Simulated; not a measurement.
**Geometry relaxation, with input and output: BH₅O₃**

BH₅O₃, computed with RHF/def2-mTZVP.

The input holds or restrains some coordinates. It belongs to a series of runs on one base structure; here: pulled along the bonds that form and break, towards end A.

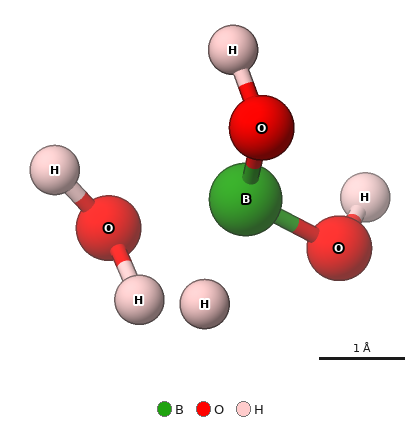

**Figure 1.** The structure as given in the input (ball-and-stick view, seen at a tilt). Bond lengths as drawn: B–O 1.41 Å and H–O 1.01 to 1.23 Å.

**Input file**
```yaml
crystal:
  periodic: [false, false, false]
  atoms:
    - { symbol: B, position_ang: [0.0, 0.0, 0.0] }
    - { symbol: O, position_ang: [0.0, 0.0, 1.76] }
    - { symbol: H, position_ang: [-0.9095, -0.2814, 2.0971] }
    - { symbol: O, position_ang: [1.2211, 0.0, -0.705] }
    - { symbol: H, position_ang: [1.5209, -0.9519, -0.8599] }
    - { symbol: O, position_ang: [-1.2211, 0.0, -0.705] }
    - { symbol: H, position_ang: [-1.7308, -0.8467, -0.4965] }
    - { symbol: H, position_ang: [0.0668, 1.4124, 0.4698] }
    - { symbol: H, position_ang: [0.0544, 1.1498, 1.3187] }
basis:
  gaussian: { orbitals: def2-mTZVP }
hamiltonian:
  xc: hf
relax:
  f_tol: 0.15
  max_steps: 25
  restrain:
    - { distance: [0, 7], at: 2.39, k: 30.0 }
    - { distance: [8, 1], at: 2.21, k: 30.0 }
    - { distance: [0, 1], at: 1.41, k: 30.0 }
    - { distance: [8, 7], at: 0.66, k: 30.0 }
output:
  orbitals: {}
```

Launch command:
```bash
dft run input.yaml --threads 1 --pin off --max-ram 2048MiB --backend cpu --events-out ev --progress --plain --runs-dir out
```

**The program's output**
```
The last accepted step is kept in [file] (removed where the run ends without a failure and the disk answers)
Engine: dft, x86_64-unknown-linux-gnu
Functional definition: HF
  exchange = exact_x
  correlation = 0
1080 factors; integrals over basis functions are off by at most 7.1e-4 eV
mean field evaluation 1: about -6857.8817 eV, gradient 5.3e1 eV
mean field evaluation 2: about -6858.0245 eV, gradient 5.3e1 eV
mean field evaluation 4: about -6863.2671 eV, gradient 3.4e0 eV
mean field evaluation 8: about -6863.3201 eV, gradient 4.2e-1 eV
mean field -6863.32090115 eV, -252.2223909914 hartree, gradient 8.7e-5 eV, S^2 0.000000; 0 other end points of the search recorded, 0 dependent functions left out
the calculation of the forces begins
reference -6863.32090115 eV, -252.2223909914 hartree; 17, 17 occupied and 89, 89 virtual orbitals, 1080 factors
relax step   1: F+E_penalty+E_count = -6863.32090115 eV  Δ(F+E_penalty+E_count) = +0.000e0 eV  max|allowed force component| = 4.315e0 eV/Å  E_restraint = 29.09675748 eV  max|allowed force component, restraints' pulls added| = 3.122e1 eV/Å  Δτ_max = 0.0000 Å  (39 SCF iters, accepted)
  distance B 0 - H 7 = 1.4900 Å
  distance H 8 - O 1 = 1.2328 Å
  distance B 0 - O 1 = 1.7600 Å
  distance H 8 - H 7 = 0.8887 Å
these checks for a lower state are left out or cut short: starts, cluster_reference, orbital_swaps, neighbouring_geometries, increment
1080 factors; integrals over basis functions are off by at most 1.0e-3 eV
mean field evaluation 16: about -6864.5200 eV, gradient 1.3e-2 eV
mean field -6864.74312075 eV, -252.2746565975 hartree, gradient 1.5e-5 eV, S^2 0.000000; 0 other end points of the search recorded, 0 dependent functions left out
[... from here on the field's lines of each further geometry are left out, up to the last ...]
relax step   2: F+E_penalty+E_count = -6864.74312075 eV  Δ(F+E_penalty+E_count) = -1.422e0 eV  max|allowed force component| = 3.128e0 eV/Å  E_restraint = 13.89136375 eV  max|allowed force component, restraints' pulls added| = 2.252e1 eV/Å  Δτ_max = 0.1948 Å  (44 SCF iters, accepted)
relax step   3: F+E_penalty+E_count = -6865.97624712 eV  Δ(F+E_penalty+E_count) = -1.233e0 eV  max|allowed force component| = 3.670e0 eV/Å  E_restraint = 3.80807282 eV  max|allowed force component, restraints' pulls added| = 1.184e1 eV/Å  Δτ_max = 0.1947 Å  (36 SCF iters, accepted)
relax step   4: F+E_penalty+E_count = -6867.15948829 eV  Δ(F+E_penalty+E_count) = -1.183e0 eV  max|allowed force component| = 2.156e0 eV/Å  E_restraint = 0.24052402 eV  max|allowed force component, restraints' pulls added| = 4.156e0 eV/Å  Δτ_max = 0.1957 Å  (37 SCF iters, accepted)
relax step   5: F+E_penalty+E_count = -6867.61442316 eV  Δ(F+E_penalty+E_count) = -4.549e-1 eV  max|allowed force component| = 1.533e0 eV/Å  E_restraint = 0.09648859 eV  max|allowed force component, restraints' pulls added| = 2.757e0 eV/Å  Δτ_max = 0.1963 Å  (37 SCF iters, accepted)
relax step   6: F+E_penalty+E_count = -6867.78508550 eV  Δ(F+E_penalty+E_count) = -1.707e-1 eV  max|allowed force component| = 9.961e-1 eV/Å  E_restraint = 0.05848646 eV  max|allowed force component, restraints' pulls added| = 1.374e0 eV/Å  Δτ_max = 0.1999 Å  (37 SCF iters, accepted)
relax step   7: F+E_penalty+E_count = -6867.92921857 eV  Δ(F+E_penalty+E_count) = -1.441e-1 eV  max|allowed force component| = 9.947e-1 eV/Å  E_restraint = 0.04168387 eV  max|allowed force component, restraints' pulls added| = 9.793e-1 eV/Å  Δτ_max = 0.1997 Å  (37 SCF iters, accepted)
relax step   8: F+E_penalty+E_count = -6868.07972534 eV  Δ(F+E_penalty+E_count) = -1.505e-1 eV  max|allowed force component| = 9.892e-1 eV/Å  E_restraint = 0.04026013 eV  max|allowed force component, restraints' pulls added| = 8.367e-1 eV/Å  Δτ_max = 0.1999 Å  (37 SCF iters, accepted)
relax step   9: F+E_penalty+E_count = -6868.19910378 eV  Δ(F+E_penalty+E_count) = -1.194e-1 eV  max|allowed force component| = 1.012e0 eV/Å  E_restraint = 0.04054019 eV  max|allowed force component, restraints' pulls added| = 2.928e-1 eV/Å  Δτ_max = 0.2000 Å  (37 SCF iters, accepted)
the calculation of the forces begins
reference -6868.21275704 eV, -252.4021633795 hartree; 17, 17 occupied and 89, 89 virtual orbitals, 1080 factors
relax step  10: F+E_penalty+E_count = -6868.21275704 eV  Δ(F+E_penalty+E_count) = -1.365e-2 eV  max|allowed force component| = 1.037e0 eV/Å  E_restraint = 0.03869087 eV  max|allowed force component, restraints' pulls added| = 5.637e-2 eV/Å  Δτ_max = 0.1097 Å  (36 SCF iters, accepted)
  distance B 0 - H 7 = 2.4026 Å
  distance H 8 - O 1 = 2.2242 Å
  distance B 0 - O 1 = 1.3868 Å
  distance H 8 - H 7 = 0.7010 Å
1080 factors; integrals over basis functions are off by at most 1.9e-3 eV
mean field evaluation 96: about -6867.9816 eV, gradient 1.7e0 eV
```

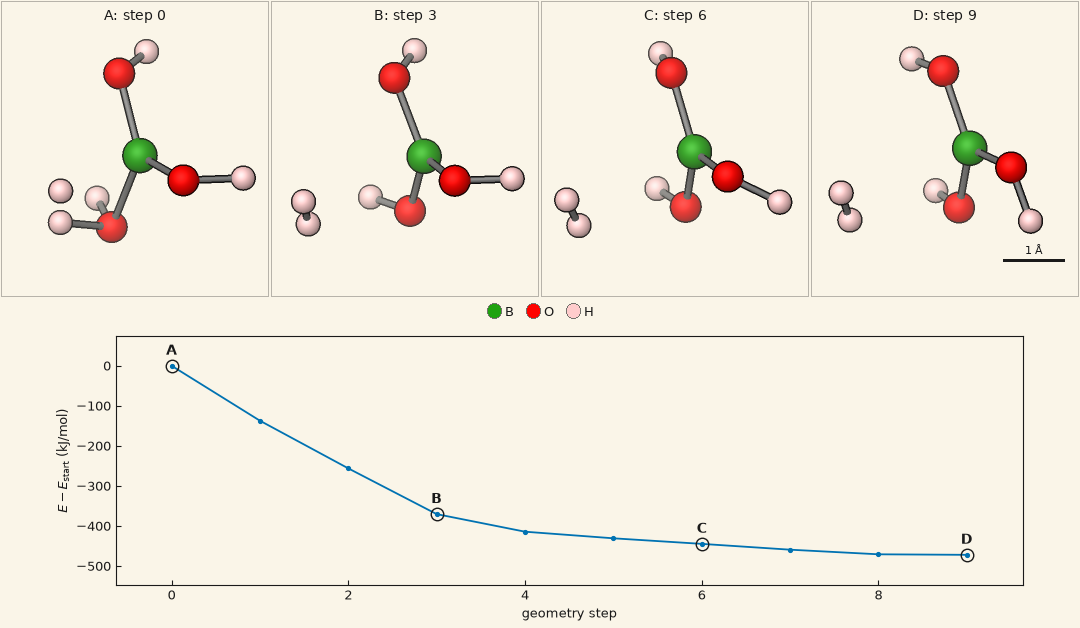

**Figure 2.** Frames of the restrained relaxation (ball-and-stick view, seen at a tilt) above the curves, on which the letters mark them (the first geometry is step 0 here and step 1 in the log).

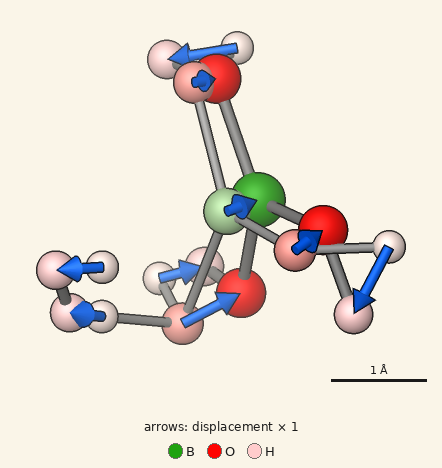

**Figure 3.** Start (faint) and end (solid) with the displacements as blue arrows, at true length (ball-and-stick view, seen at a tilt). The two geometries are laid on each other by the best rigid fit. Over 9 geometry steps the energy falls by 472.0 kJ/mol. The largest force component goes from 4.3 to 1 eV/Å. The atom that moves furthest after the best rigid fit is H5 (0.81 Å). By element the largest moves are H 0.81 Å, O 0.70 Å, B 0.41 Å. Distances before and after: O2–H9 1.233 → 2.224 Å, B1–O2 1.760 → 1.387 Å, H8–H9 0.889 → 0.701 Å, O2–H3 1.010 → 0.943 Å. Among the angles that change: B1–O6–H7 109.5° → 116.9°, B1–O2–H3 109.5° → 116.4°, O2–B1–O6 120.0° → 124.2°. (Atoms are counted from 1 in the order of the input.)

```
mean field -6868.21275704 eV, -252.4021633795 hartree, gradient 1.0e-5 eV, S^2 0.000000; 1 other end points of the search recorded, 0 dependent functions left out
the calculation of the forces begins
reference -6868.21275704 eV, -252.4021633795 hartree; 17, 17 occupied and 89, 89 virtual orbitals, 1080 factors
Total energy: -6868.21275704 eV, -252.4021633795 hartree
Atom 0 at    -0.065131    -0.399071    -0.026377 Å, force     0.017689    -0.517134     0.634984 eV/Å
Atom 1 at     0.057849    -0.582147     1.342730 Å, force    -0.048466    -0.325908    -0.657220 eV/Å
Atom 2 at    -0.745038    -0.692336     1.824814 Å, force    -0.004439     0.004706     0.006808 eV/Å
Atom 3 at     1.055897    -0.391737    -0.776437 Å, force     0.014992     0.018733     0.013424 eV/Å
Atom 4 at     1.843220    -0.536966    -0.275415 Å, force    -0.007171     0.014594    -0.001197 eV/Å
Atom 5 at    -1.248614    -0.266940    -0.673467 Å, force    -0.019083     0.024620    -0.025053 eV/Å
Atom 6 at    -2.023959    -0.222964    -0.139363 Å, force     0.006961    -0.007836    -0.002586 eV/Å
Atom 7 at     0.008205     1.945431     0.493617 Å, force    -0.174127     0.919418    -1.006211 eV/Å
Atom 8 at     0.119370     1.628930     1.109097 Å, force     0.213643    -0.131193     1.037050 eV/Å
Dipole moment:    -0.297483    -0.058501     0.544744 e Å
```

**Trajectory as extended XYZ (Å, eV, eV/Å), 10 frames, from step=1 to step=10**
```
9
Properties=species:S:1:pos:R:3:forces:R:3 step=1 energy=-6863.32090
B     0.0000    0.0000    0.0000    0.4571   4.2267   0.1419
O     0.0000    0.0000    1.7600   -2.8195  -3.8755  -0.3221
H    -0.9095   -0.2814    2.0971    2.6705   0.8593  -0.7651
O     1.2211    0.0000   -0.7050   -0.6197  -4.3154   1.3790
H     1.5209   -0.9519   -0.8599   -0.5716   2.7962   0.1616
O    -1.2211    0.0000   -0.7050   -0.1572  -4.0808   2.4387
H    -1.7308   -0.8467   -0.4965    1.0764   2.5591  -0.8388
H     0.0668    1.4124    0.4698    0.1536   2.0177  -1.2242
H     0.0544    1.1498    1.3187   -0.1896  -0.1874  -0.9710
9
Properties=species:S:1:pos:R:3:forces:R:3 step=2 energy=-6864.74312
B    -0.0028   -0.1118    0.0287   -0.2024   1.7407   1.8313
O    -0.0150   -0.1619    1.7158   -1.2154  -3.1285  -2.9924
H    -0.9054   -0.2862    2.0979    1.3726   0.0471  -0.9175
O     1.2086   -0.0326   -0.6843   -1.3955  -2.4338   1.7093
H     1.5226   -0.9406   -0.8629   -0.1050   1.5057   0.0863
O    -1.2139   -0.0305   -0.6810    1.0212  -2.4867   1.8526
H    -1.7321   -0.8371   -0.5027    0.2431   1.4271  -0.3182
H     0.0765    1.5974    0.5300    0.0992   1.6267   0.2700
H     0.0631    1.2855    1.2377    0.1823   1.7018  -1.5214
9
Properties=species:S:1:pos:R:3:forces:R:3 step=3 energy=-6865.97625
B    -0.0140   -0.2511    0.0798   -0.0835   2.4292   2.0159
O    -0.0233   -0.3319    1.6400   -1.1113  -1.6586  -3.6701
H    -0.8996   -0.2925    2.0830    1.5723  -0.1417  -1.3765
O     1.1824   -0.0497   -0.6555   -1.3962  -2.4866   1.8849
H     1.5264   -0.9308   -0.8631    0.1800   1.1487  -0.0247
O    -1.1930   -0.0501   -0.6586    1.0052  -2.3788   1.6867
H    -1.7381   -0.8275   -0.5038   -0.3204   0.9618  -0.2375
H     0.0830    1.7439    0.5736    0.0572   2.2664  -2.6193
H     0.0780    1.4720    1.1838    0.0966  -0.1404   2.3404
9
Properties=species:S:1:pos:R:3:forces:R:3 step=4 energy=-6867.15949
B    -0.0283   -0.3252    0.1269    0.1613   2.1559   0.1394
O    -0.0389   -0.4866    1.5211   -1.1202  -0.5199  -0.8150
H    -0.8628   -0.2982    2.0252    1.5738  -0.5047  -1.5356
O     1.1526   -0.0951   -0.6001   -0.7499  -1.4946   1.4678
H     1.5297   -0.9288   -0.8580    0.3556   0.3752  -0.1413
O    -1.1706   -0.0982   -0.6301    0.4523  -1.4083   0.9307
H    -1.7581   -0.8258   -0.4939   -0.7505   0.2987  -0.0495
H     0.0908    1.9108    0.5831    0.0130   1.3623  -1.7940
H     0.0873    1.6292    1.2051    0.0646  -0.2645   1.7976
9
Properties=species:S:1:pos:R:3:forces:R:3 step=5 energy=-6867.61442
B    -0.0255   -0.2361    0.0736   -0.0403  -0.9954  -1.3928
O    -0.0305   -0.4755    1.4150   -0.9897  -0.0664   0.4062
H    -0.8721   -0.3847    1.8835    1.0784  -0.1525  -0.8075
O     1.1804   -0.1691   -0.6174   -0.6733   0.0893   0.8136
H     1.5541   -1.0190   -0.8117    0.0035   0.2452   0.0327
O    -1.1835   -0.2240   -0.7082   -0.1295  -1.1763   1.5334
H    -1.8330   -0.8607   -0.3601    0.7011   1.3234  -0.5594
H     0.0732    2.0765    0.6868   -0.1026   0.8621  -0.9860
H     0.1387    1.7746    1.3177    0.1524  -0.1294   0.9598
9
Properties=species:S:1:pos:R:3:forces:R:3 step=6 energy=-6867.78509
B    -0.0464   -0.2825    0.0561   -0.0611  -0.4972  -0.3839
O    -0.0329   -0.5066    1.4126   -0.4940  -0.2797  -0.2617
H    -0.8731   -0.4561    1.8648    0.5636  -0.1025  -0.4220
O     1.1449   -0.1223   -0.6228   -0.2763  -0.6475   0.2701
H     1.6815   -0.9105   -0.7024   -0.3025   0.6698   0.2216
O    -1.2077   -0.2539   -0.6902   -0.1701  -0.7245   0.9387
H    -1.9402   -0.7443   -0.3011    0.7064   0.8202  -0.3796
H     0.0973    2.0417    0.6228   -0.1317   0.9117  -0.9792
H     0.1786    1.7166    1.2393    0.1654  -0.1502   0.9961
9
Properties=species:S:1:pos:R:3:forces:R:3 step=7 energy=-6867.92922
B    -0.0469   -0.3112    0.0306    0.0546  -0.3262   0.3968
O     0.0011   -0.5436    1.3940   -0.0956  -0.3726  -0.6945
H    -0.8310   -0.5517    1.8440    0.1312  -0.0686  -0.0959
O     1.1211   -0.1444   -0.6603    0.1678  -0.9793  -0.0014
H     1.7626   -0.8515   -0.5556   -0.4772   0.8746   0.1756
O    -1.2137   -0.2408   -0.6720   -0.1986  -0.2792   0.3440
H    -1.9919   -0.5653   -0.2295    0.3990   0.3710  -0.1876
H     0.0423    2.0248    0.5682   -0.1932   0.9475  -0.9315
H     0.1583    1.6658    1.1596    0.2120  -0.1672   0.9947
9
Properties=species:S:1:pos:R:3:forces:R:3 step=8 energy=-6868.07972
B    -0.0374   -0.3401    0.0036    0.1085  -0.3444   0.5731
O     0.0489   -0.5637    1.3692    0.0601  -0.3908  -0.8156
H    -0.7719   -0.6271    1.8274   -0.0402  -0.0493   0.0488
O     1.1045   -0.2388   -0.7253    0.3076  -0.8367   0.1513
H     1.8186   -0.8014   -0.4225   -0.4899   0.7529  -0.0196
O    -1.2131   -0.2221   -0.6636   -0.2861  -0.0924   0.1387
H    -2.0086   -0.3752   -0.1699    0.3150   0.1778  -0.1453
H    -0.0323    2.0034    0.5343   -0.2033   0.9327  -0.9205
H     0.0931    1.6474    1.1259    0.2283  -0.1499   0.9892
9
Properties=species:S:1:pos:R:3:forces:R:3 step=9 energy=-6868.19910
B    -0.0511   -0.3784   -0.0284   -0.0205  -0.5778   0.5432
O     0.0651   -0.5751    1.3389    0.0155  -0.3181  -0.6571
H    -0.7393   -0.6643    1.8228   -0.0058  -0.0151  -0.0088
O     1.0711   -0.3611   -0.7795    0.2820  -0.2325   0.2468
H     1.8445   -0.6432   -0.3030   -0.2928   0.2634  -0.1697
O    -1.2359   -0.2556   -0.6774   -0.0781   0.0686   0.1111
H    -2.0085   -0.2428   -0.1341    0.0699   0.0262  -0.1017
H    -0.0348    1.9629    0.5150   -0.2023   0.9166  -0.9755
H     0.0907    1.6399    1.1249    0.2320  -0.1312   1.0117
9
Properties=species:S:1:pos:R:3:forces:R:3 step=10 energy=-6868.21276
B    -0.0651   -0.3991   -0.0264    0.0177  -0.5171   0.6350
O     0.0578   -0.5821    1.3427   -0.0485  -0.3259  -0.6572
H    -0.7450   -0.6923    1.8248   -0.0044   0.0047   0.0068
O     1.0559   -0.3917   -0.7764    0.0150   0.0187   0.0134
H     1.8432   -0.5370   -0.2754   -0.0072   0.0146  -0.0012
O    -1.2486   -0.2669   -0.6735   -0.0191   0.0246  -0.0251
H    -2.0240   -0.2230   -0.1394    0.0070  -0.0078  -0.0026
H     0.0082    1.9454    0.4936   -0.1741   0.9194  -1.0062
H     0.1194    1.6289    1.1091    0.2136  -0.1312   1.0371
```

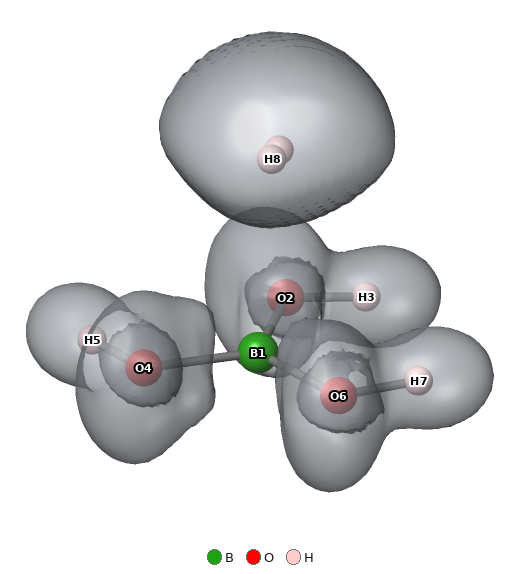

**Figure 4.** Isosurface of the electron localisation function at 0.75 (grey), seen face on. Only the valence region is drawn (cores and ρ < 0.01 e/Å³ removed). Profiles from the grid: B1···H9 (2.33 Å): the ELF is only about 0.05 between them; a non-bonded, intermolecular contact. B–O (1.35 Å): the ELF peaks at about 0.90 between the atoms, which marks a shared but strongly polarised pair.

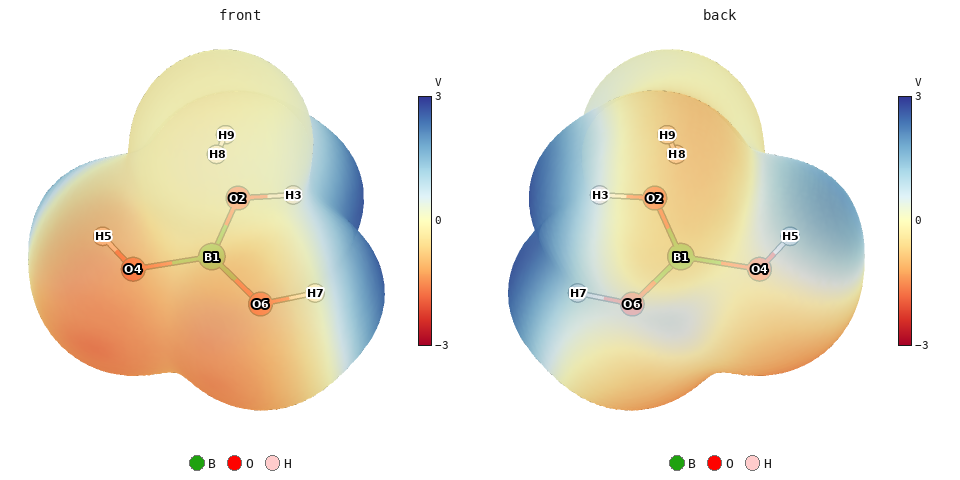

**Figure 5.** The electrostatic potential painted on the density surface at 0.001 e/bohr³, seen at a tilt and from behind; red is negative and blue positive.

**Summary**

- outcome: converged under the restraints of the input
- total energy: −6868.2128 eV
- mean-field energy: −6868.2128 eV
- largest force (length of the vector) at the end, held atoms and coordinates included: 1.374 eV/Å
- hardware: 1 thread of Intel Xeon (Granite Rapids), 32 GiB of memory available, shared host
- wall time: 14 s
- peak memory: 0.2 GiB
